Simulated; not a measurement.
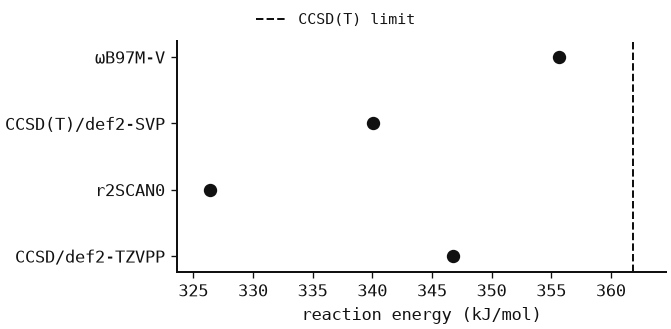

Electronic reaction energy of C₃H₁₀Ge ([CH3][GeH]([CH3])[CH3]) → CH₃ ([CH3]) [doublet] + C₂H₇Ge ([CH3][GeH][CH3]) [doublet] (SMILES in brackets) at several levels (functionals in def2-TZVPP unless a basis is named), isolated molecules at PBE0-D4 triple-zeta geometries, minima by their frequencies, no zero-point or thermal terms. The line is frozen-core CCSD(T) at the basis limit (MP2 extrapolated from triple and quadruple zeta, plus CCSD(T) less MP2 in a smaller set). No dispersion term is added to r2SCAN0. The distance of CCSD(T)/def2-SVP and CCSD/def2-TZVPP to the limit includes basis error. The limit lies 5.9 kJ/mol from CCSD(T)/def2-TZVPP, so the line itself is uncertain by a part of that.

> What range do the values span, the line included?

From 326.4 kJ/mol (r2SCAN0) to 361.8 kJ/mol (CCSD(T) limit).

> Give the values.

| level | kJ/mol | less CCSD(T) limit |
| --- | --- | --- |
| ωB97M-V | 355.7 | −6.2 |
| CCSD(T)/def2-SVP | 340.1 | −21.7 |
| r2SCAN0 | 326.4 | −35.4 |
| CCSD/def2-TZVPP | 346.8 | −15.1 |
| CCSD(T) limit | 361.8 | 0.0 |

Caveats: no scalar relativity up to krypton; outer-core shells are correlated without core-valence functions, which makes the correlated values less sure.
